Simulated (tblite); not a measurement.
Run report: C4H9FNSi2, geometry relaxation (part 1 of 4)

System: C4H9FNSi2, multiplicity 2.
Method: GFN2-xTB geometry optimisation, gas phase (tblite 0.8.0).

It belongs to a series of runs on one base structure; here: H removed from sp3 C.

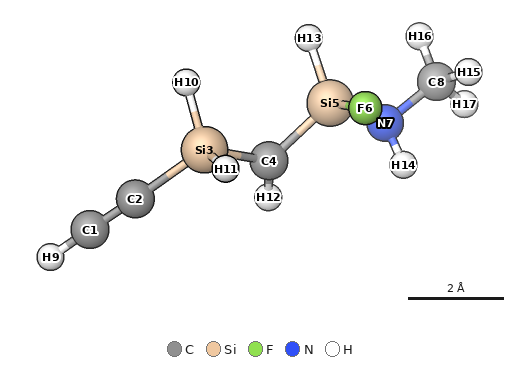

**Figure 1.** The starting structure (ball-and-stick view, seen at a tilt; atoms are numbered from 1 in the order of the input).

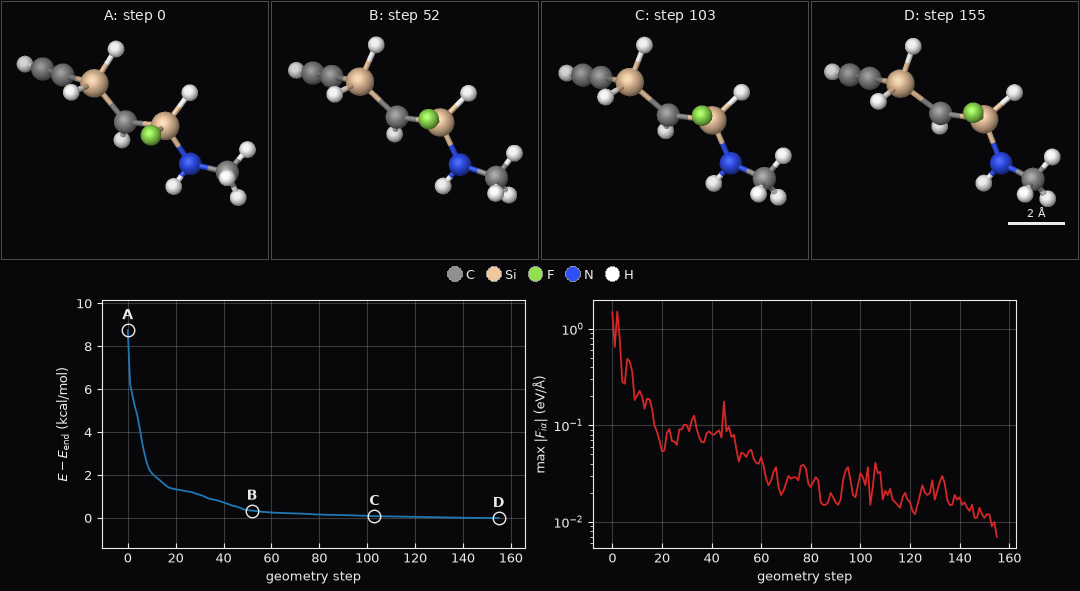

**Figure 2.** Frames of the relaxation (ball-and-stick view, seen at a tilt) above the curves, on which the letters mark them (steps are counted from 0).

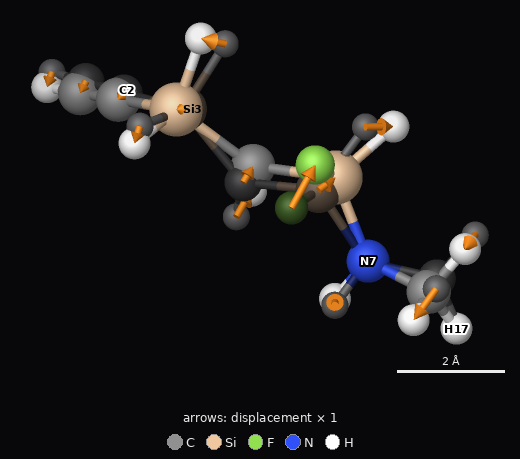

**Figure 3.** Start (faint) and end (solid) with the displacements as orange arrows, at true length (ball-and-stick view, seen at a tilt). The two geometries are laid on each other by the best rigid fit. After 155 geometry steps the energy has fallen by 8.75 kcal/mol. The largest force component goes from 1.5 to 0.007 eV/Å. The largest move after the best rigid fit is that of F6, 0.93 Å. Largest moves by element: F 0.93 Å, H 0.73 Å, Si 0.43 Å, C 0.37 Å, N 0.04 Å. Among the contacts that change: C4–Si5 1.788 → 1.849 Å, Si3–C4 1.802 → 1.862 Å, Si5–F6 1.598 → 1.626 Å, Si5–H13 1.476 → 1.458 Å. Among the angles that change: Si5–N7–H14 106.7° → 119.2°, F6–Si5–H13 110.9° → 101.8°, Si3–C4–Si5 116.3° → 124.6°. (Atoms are counted from 1 in the order of the input.)

The input and output of the run follow.

The input:
```
{"job": {"kind": "relax", "xc": "GFN2-xTB", "basis": "xTB"}, "charge": 0, "multiplicity": 2}
C      4.490600     0.756700    -1.698500
C      3.504400     0.921700    -1.020700
Si     1.997100     1.155100     0.059900
C      0.590000     0.241100    -0.597700
Si    -0.784900    -0.005600     0.519000
F     -1.447500     1.411700     0.844500
N     -1.980200    -0.883000    -0.312000
C     -3.144700    -1.452400     0.344500
H      5.350400     0.616900    -2.306000
H      2.292000     0.718200     1.443400
H      1.650600     2.599600     0.100900
H      0.614900    -0.207700    -1.572100
H     -0.434800    -0.722100     1.761200
H     -2.294800    -0.296000    -1.075000
H     -3.792700    -0.673400     0.780300
H     -2.871100    -2.166700     1.137000
H     -3.746100    -2.002000    -0.393300
```

The first line tells a small driver script what to run in tblite; the rest is the geometry in Å.

Command:
```bash
OMP_NUM_THREADS=1 python <driver script> task.json out
```

Log:
```
step      E/eV     max force
  0    -657.71232    1.873
  1    -657.82113    0.727
  2    -657.84528    1.869
  3    -657.86672    0.975
  4    -657.88432    0.385
  5    -657.91055    0.353
  6    -657.93872    0.610
  7    -657.96216    0.553
  8    -657.98055    0.413
  9    -657.99429    0.206
 10    -658.00100    0.279
 11    -658.00590    0.248
 12    -658.00984    0.211
 13    -658.01356    0.180
 14    -658.01786    0.216
 15    -658.02222    0.204
 16    -658.02645    0.159
 17    -658.02976    0.113
 18    -658.03165    0.096
 19    -658.03273    0.080
 20    -658.03363    0.076
 21    -658.03451    0.078
 22    -658.03550    0.118
 23    -658.03646    0.121
 24    -658.03726    0.076
 25    -658.03794    0.086
 26    -658.03872    0.086
 27    -658.03994    0.120
 28    -658.04171    0.134
 29    -658.04345    0.105
 30    -658.04486    0.112
 31    -658.04629    0.107
 32    -658.04832    0.141
 33    -658.05076    0.159
 34    -658.05273    0.108
 35    -658.05387    0.081
 36    -658.05465    0.072
 37    -658.05567    0.091
 38    -658.05711    0.109
 39    -658.05874    0.104
 40    -658.06033    0.112
 41    -658.06195    0.108
 42    -658.06378    0.128
 43    -658.06572    0.142
 44    -658.06733    0.099
 45    -658.06812    0.183
 46    -658.06968    0.106
 47    -658.07113    0.104
 48    -658.07381    0.100
 49    -658.07496    0.090
 50    -658.07585    0.058
 51    -658.07644    0.055
 52    -658.07714    0.063
 53    -658.07780    0.054
 54    -658.07834    0.053
 55    -658.07880    0.061
 56    -658.07918    0.066
 57    -658.07957    0.050
 58    -658.07992    0.044
 59    -658.08041    0.049
 60    -658.08063    0.051
 61    -658.08099    0.042
 62    -658.08121    0.037
 63    -658.08137    0.026
 64    -658.08149    0.029
 65    -658.08166    0.037
 66    -658.08188    0.044
 67    -658.08211    0.032
 68    -658.08224    0.023
 69    -658.08232    0.021
 70    -658.08243    0.026
 71    -658.08260    0.034
 72    -658.08282    0.036
 73    -658.08305    0.039
 74    -658.08325    0.033
 75    -658.08345    0.032
 76    -658.08375    0.040
 77    -658.08414    0.044
 78    -658.08447    0.037
 79    -658.08464    0.032
 80    -658.08474    0.030
 81    -658.08488    0.029
 82    -658.08509    0.035
 83    -658.08533    0.035
 84    -658.08547    0.021
 85    -658.08553    0.016
 86    -658.08557    0.015
 87    -658.08563    0.018
 88    -658.08575    0.024
 89    -658.08588    0.022
 90    -658.08596    0.017
 91    -658.08602    0.018
 92    -658.08608    0.021
 93    -658.08619    0.036
 94    -658.08639    0.047
 95    -658.08665    0.048
 96    -658.08686    0.027
 97    -658.08699    0.024
 98    -658.08709    0.026
 99    -658.08723    0.034
100    -658.08743    0.049
101    -658.08766    0.042
102    -658.08784    0.037
103    -658.08798    0.040
104    -658.08808    0.020
105    -658.08817    0.028
106    -658.08825    0.055
107    -658.08832    0.037
108    -658.08838    0.034
109    -658.08844    0.018
110    -658.08856    0.021
111    -658.08868    0.023
112    -658.08882    0.027
113    -658.08893    0.025
114    -658.08901    0.020
115    -658.08906    0.017
116    -658.08910    0.020
117    -658.08918    0.024
118    -658.08931    0.027
119    -658.08944    0.020
120    -658.08952    0.016
121    -658.08957    0.016
122    -658.08961    0.016
123    -658.08967    0.017
124    -658.08977    0.021
125    -658.08988    0.024
126    -658.08999    0.021
127    -658.09009    0.023
128    -658.09017    0.026
129    -658.09026    0.027
130    -658.09035    0.020
131    -658.09048    0.028
132    -658.09061    0.032
133    -658.09077    0.033
134    -658.09091    0.027
135    -658.09101    0.018
136    -658.09108    0.018
137    -658.09114    0.021
138    -658.09120    0.021
139    -658.09124    0.019
140    -658.09130    0.023
141    -658.09136    0.018
142    -658.09143    0.019
143    -658.09149    0.015
144    -658.09153    0.016
145    -658.09157    0.018
146    -658.09161    0.014
147    -658.09166    0.015
148    -658.09169    0.015
149    -658.09172    0.012
150    -658.09174    0.013
151    -658.09177    0.017
152    -658.09181    0.016
153    -658.09184    0.011
154    -658.09186    0.011
155    -658.09186    0.008
```

Trajectory as extended XYZ (Å, eV, eV/Å), 47 of the 156 frames kept, from step=0 to step=155:
```
17
Properties=species:S:1:pos:R:3:forces:R:3 step=0 energy=-657.71232
C     4.4906    0.7567   -1.6985   -0.2920   0.0550   0.1730
C     3.5044    0.9217   -1.0207    0.2190  -0.0710  -0.1240
Si    1.9971    1.1551    0.0599    1.4880   1.0090   0.3630
C     0.5900    0.2411   -0.5977    0.3700  -0.3650  -1.3100
Si   -0.7849   -0.0056    0.5190   -0.5580  -1.1520   1.3680
F    -1.4475    1.4117    0.8445   -0.1370   0.9040   0.5490
N    -1.9802   -0.8830   -0.3120   -0.8130  -0.3900  -0.1340
C    -3.1447   -1.4524    0.3445   -0.3360  -0.1610  -0.0740
H     5.3504    0.6169   -2.3060   -0.2810   0.0500   0.2050
H     2.2920    0.7182    1.4434    0.0650   0.0220  -0.1630
H     1.6506    2.5996    0.1009    0.1360  -0.1570  -0.0260
H     0.6149   -0.2077   -1.5721   -0.0040  -0.0910  -0.1280
H    -0.4348   -0.7221    1.7612   -0.1850   0.3390  -0.2120
H    -2.2948   -0.2960   -1.0750   -0.1560  -0.3200  -0.2960
H    -3.7927   -0.6734    0.7803    0.1610  -0.2050   0.0160
H    -2.8711   -2.1667    1.1370    0.1670   0.4420  -0.3230
H    -3.7461   -2.0020   -0.3933    0.1570   0.0920   0.1160
17
Properties=species:S:1:pos:R:3:forces:R:3 step=3 energy=-657.86672
C     4.4843    0.7584   -1.6954    0.7950  -0.1160  -0.5520
C     3.5121    0.9201   -1.0222   -0.6560   0.1570   0.5480
Si    2.0470    1.1917    0.0683   -0.2050  -0.1330  -0.0930
C     0.6047    0.2391   -0.6138    0.0720  -0.1470  -0.1220
Si   -0.8041   -0.0397    0.5504   -0.0570   0.3620  -0.4460
F    -1.4446    1.4417    0.8740    0.2880  -0.2550   0.2680
N    -2.0104   -0.8961   -0.3161    0.0500   0.1560  -0.0550
C    -3.1650   -1.4581    0.3406   -0.0410   0.0420  -0.0450
H     5.3376    0.6187   -2.2972   -0.0280  -0.0140  -0.0010
H     2.2984    0.7187    1.4373    0.1530   0.0070  -0.0070
H     1.6591    2.5980    0.0997    0.1080   0.2480  -0.0070
H     0.6155   -0.2216   -1.5993    0.0290   0.1530   0.3220
H    -0.4428   -0.7111    1.7670   -0.0750  -0.0190   0.3640
H    -2.3051   -0.3160   -1.0932   -0.1220  -0.2940  -0.1970
H    -3.7890   -0.6826    0.7839   -0.2040   0.0340   0.1280
H    -2.8598   -2.1462    1.1232    0.1410   0.0170   0.0280
H    -3.7450   -2.0029   -0.3918   -0.2480  -0.1970  -0.1330
17
Properties=species:S:1:pos:R:3:forces:R:3 step=7 energy=-657.96216
C     4.4936    0.7614   -1.7025   -0.3960   0.0790   0.2960
C     3.5230    0.9294   -1.0071    0.3920  -0.0180  -0.2880
Si    2.0449    1.2087    0.0655   -0.0230   0.0470   0.0300
C     0.6248    0.2244   -0.6129   -0.1760   0.0620   0.1880
Si   -0.8135   -0.0314    0.5219    0.0240  -0.2880   0.3310
F    -1.3826    1.4324    0.9672    0.1100  -0.0090   0.1120
N    -2.0434   -0.8808   -0.3305   -0.1160   0.1410  -0.0460
C    -3.1964   -1.4594    0.3272    0.1000  -0.0010   0.0700
H     5.3409    0.6136   -2.3046    0.0730  -0.0250  -0.0630
H     2.3381    0.7228    1.4264    0.0570   0.0610  -0.0580
H     1.6944    2.6414    0.0965    0.0990  -0.0700  -0.0200
H     0.6265   -0.2195   -1.5932    0.0940  -0.0110  -0.0220
H    -0.4800   -0.6843    1.8126   -0.2230   0.2060  -0.4620
H    -2.3425   -0.3976   -1.1660    0.0550  -0.0830  -0.1580
H    -3.8257   -0.6951    0.8064   -0.0530  -0.1660  -0.1510
H    -2.8239   -2.1202    1.1091   -0.1320  -0.0720  -0.0410
H    -3.7853   -2.0337   -0.4008    0.1150   0.1470   0.2800
17
Properties=species:S:1:pos:R:3:forces:R:3 step=10 energy=-658.00100
C     4.4956    0.7647   -1.7023    0.1690  -0.0270  -0.1170
C     3.5341    0.9388   -1.0048   -0.1810   0.0580   0.0580
Si    2.0449    1.2203    0.0634    0.0680  -0.0320  -0.0370
C     0.6199    0.2221   -0.5979   -0.0200   0.0700  -0.0120
Si   -0.8245   -0.0453    0.5249   -0.1560   0.1320  -0.1900
F    -1.3359    1.4234    1.0288    0.0360   0.0100   0.0070
N    -2.0704   -0.8570   -0.3410   -0.0200   0.0430   0.0260
C    -3.2031   -1.4580    0.3267    0.0430   0.0290   0.0510
H     5.3433    0.6094   -2.3100   -0.0540   0.0050   0.0410
H     2.3662    0.7318    1.4151    0.0260   0.0530  -0.0110
H     1.7242    2.6583    0.0922    0.0500  -0.0700  -0.0260
H     0.6419   -0.2170   -1.5856    0.0430   0.0310   0.1190
H    -0.5212   -0.6577    1.8018   -0.0650  -0.2040   0.0470
H    -2.3552   -0.4509   -1.2205    0.1160   0.0040  -0.0290
H    -3.8527   -0.7166    0.8049   -0.0450  -0.0030  -0.0350
H    -2.8170   -2.1155    1.1002   -0.0720  -0.0970   0.0660
H    -3.7970   -2.0387   -0.3806    0.0630  -0.0030   0.0410
17
Properties=species:S:1:pos:R:3:forces:R:3 step=13 energy=-658.01356
C     4.4981    0.7655   -1.7033   -0.0840   0.0160   0.0490
C     3.5316    0.9459   -1.0110    0.0630  -0.0210  -0.1110
Si    2.0493    1.2183    0.0604    0.0080   0.0050   0.0400
C     0.6136    0.2338   -0.5910    0.0270   0.0780  -0.0040
Si   -0.8389   -0.0373    0.5153    0.0880   0.0520   0.1180
F    -1.3201    1.4256    1.0458   -0.0360   0.1270   0.0230
N    -2.0811   -0.8450   -0.3421    0.0100  -0.0370   0.0100
C    -3.2002   -1.4560    0.3339   -0.1030  -0.0450  -0.0220
H     5.3421    0.6080   -2.3098    0.0460  -0.0060  -0.0260
H     2.3774    0.7418    1.4110    0.0360   0.0140   0.0380
H     1.7390    2.6533    0.0872    0.0170   0.0300  -0.0250
H     0.6529   -0.2136   -1.5701    0.0160  -0.0380  -0.0150
H    -0.5452   -0.6744    1.7913   -0.0750  -0.1490  -0.0680
H    -2.3430   -0.4644   -1.2396    0.0040  -0.0480   0.0120
H    -3.8659   -0.7233    0.7992   -0.0110   0.0480   0.0640
H    -2.8266   -2.1265    1.1063    0.0130   0.0720   0.0190
H    -3.7901   -2.0396   -0.3681   -0.0180  -0.0960  -0.1050
17
Properties=species:S:1:pos:R:3:forces:R:3 step=17 energy=-658.02976
C     4.5023    0.7671   -1.7092    0.0510  -0.0160  -0.0660
C     3.5270    0.9527   -1.0333   -0.0270  -0.0330   0.0230
Si    2.0630    1.2229    0.0644   -0.0090   0.0500  -0.0060
C     0.6086    0.2643   -0.5839   -0.0410  -0.0390   0.0350
Si   -0.8505   -0.0142    0.5211   -0.0350  -0.0370  -0.0110
F    -1.3009    1.4531    1.0799    0.0000  -0.0790  -0.0240
N    -2.0946   -0.8328   -0.3350    0.0210   0.0250   0.0740
C    -3.2173   -1.4595    0.3343    0.0630   0.0400  -0.0430
H     5.3481    0.6052   -2.3136    0.0190   0.0050  -0.0140
H     2.4059    0.7590    1.4156    0.0290  -0.0040   0.0250
H     1.7666    2.6588    0.0742    0.0040   0.0810   0.0050
H     0.6715   -0.2176   -1.5482   -0.0360   0.0010   0.0540
H    -0.5993   -0.7339    1.7647   -0.0250  -0.0140  -0.0540
H    -2.3274   -0.5038   -1.2614   -0.0240  -0.0470   0.1000
H    -3.8875   -0.7278    0.8035    0.0060  -0.0690  -0.0830
H    -2.8359   -2.1185    1.1158   -0.0090   0.0830  -0.0340
H    -3.7866   -2.0630   -0.3737    0.0140   0.0530   0.0200
17
Properties=species:S:1:pos:R:3:forces:R:3 step=20 energy=-658.03363
C     4.5039    0.7665   -1.7145   -0.0190  -0.0040  -0.0110
C     3.5267    0.9497   -1.0387    0.0010  -0.0280   0.0090
Si    2.0643    1.2288    0.0651    0.0230   0.0260  -0.0130
C     0.6049    0.2685   -0.5774    0.0540   0.0070   0.0310
Si   -0.8534   -0.0125    0.5235    0.0120  -0.0100  -0.0070
F    -1.2975    1.4522    1.0854   -0.0200  -0.0240   0.0080
N    -2.0954   -0.8284   -0.3277   -0.0100  -0.0190  -0.0370
C    -3.2166   -1.4576    0.3308   -0.0150  -0.0100   0.0300
H     5.3524    0.6049   -2.3167   -0.0120   0.0070   0.0010
H     2.4154    0.7630    1.4183    0.0050   0.0240  -0.0430
H     1.7734    2.6690    0.0718    0.0130   0.0210   0.0060
H     0.6716   -0.2190   -1.5379   -0.0340  -0.0100   0.0280
H    -0.6144   -0.7500    1.7530    0.0110  -0.0390   0.0510
H    -2.3266   -0.5170   -1.2572   -0.0060   0.0230  -0.0250
H    -3.8933   -0.7339    0.7960   -0.0500   0.0340  -0.0460
H    -2.8382   -2.1086    1.1160    0.0190  -0.0150   0.0420
H    -3.7842   -2.0635   -0.3746    0.0280   0.0160  -0.0270
```

Timing: the GFN2-xTB geometry optimisation behind this (17 atoms in its input) took 1.3 s (wall time) on one thread of Arm Neoverse V1, with a peak memory of 0.18 GiB. The host was shared with other jobs, which can slow a run.
